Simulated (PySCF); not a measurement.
```csv
atom,x (Å),y (Å),z (Å)
N,-0.1388,3.4259,-1.3380
C,0.0147,2.3282,-1.0304
C,0.1704,1.0102,-0.6843
C,0.8106,0.0168,-0.1217
C,1.9219,-0.5182,0.6464
Cl,3.0439,0.7857,1.1601
C,-0.4783,-0.3755,-0.7896
Si,-2.0237,-0.7824,0.2309
Cl,-1.4152,-1.1297,2.1234
H,1.5547,-1.0164,1.5478
H,2.4969,-1.2324,0.0504
H,-0.3885,-0.8627,-1.7598
H,-2.9451,0.3478,0.2496
H,-2.6241,-1.9978,-0.3068
```

Geometry: GFN2-xTB.

The calculation used PySCF 2.14.0, PBE0/pcSseg-1, SCF density, gas phase, non-relativistic.

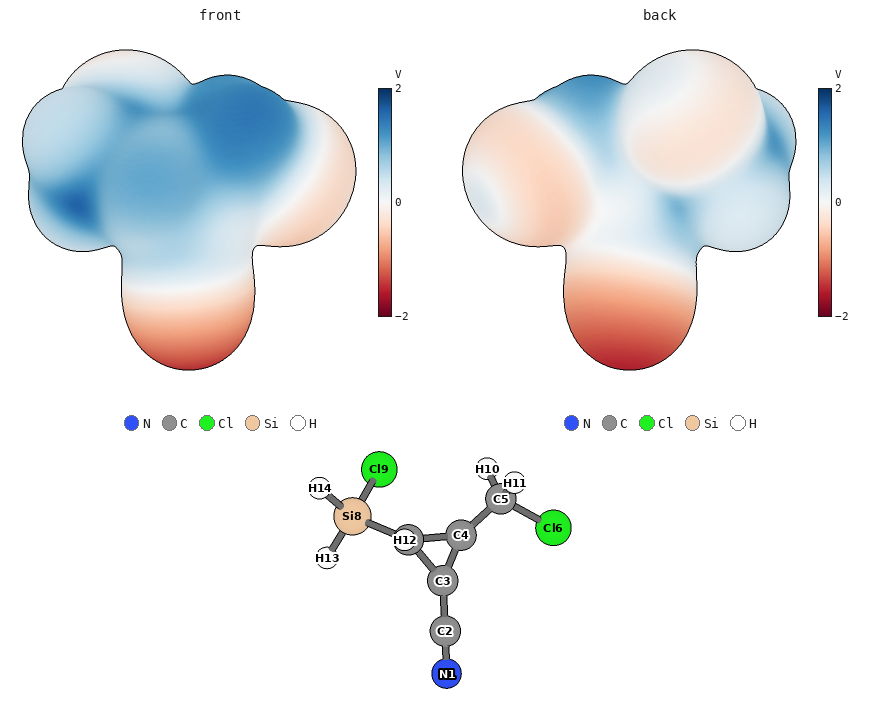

C₅H₅Cl₂NSi (SMILES N#CC1=C(CCl)[C@H]1[SiH2]Cl). The molecular electrostatic potential painted on the density surface at 0.001 e/bohr³, seen from the front and from behind; red is negative and blue positive. The bare structure is drawn below in the same view.

> Describe the electrostatic potential map.

The most negative region (about −1.5 V, or −35 kcal/mol for a unit charge) lies over N1, the most positive (about +1.5 V, or +35 kcal/mol for a unit charge) over Si8 and H11. Cl6 shows a σ-hole: about +0.2 V at the tip opposite its bond, against about −0.3 V on its flanks. N1 is a likely acceptor of a hydrogen bond.

> How polar is the molecule by this calculation?

Its dipole moment is 4.74 D.

Timing: the PBE0/pcSseg-1 NMR shielding run behind this (14 atoms in its input) needed 83 s (wall time) on one thread of Intel Xeon at 2.7 GHz, with a peak memory of 0.92 GiB. The host was shared with other jobs.
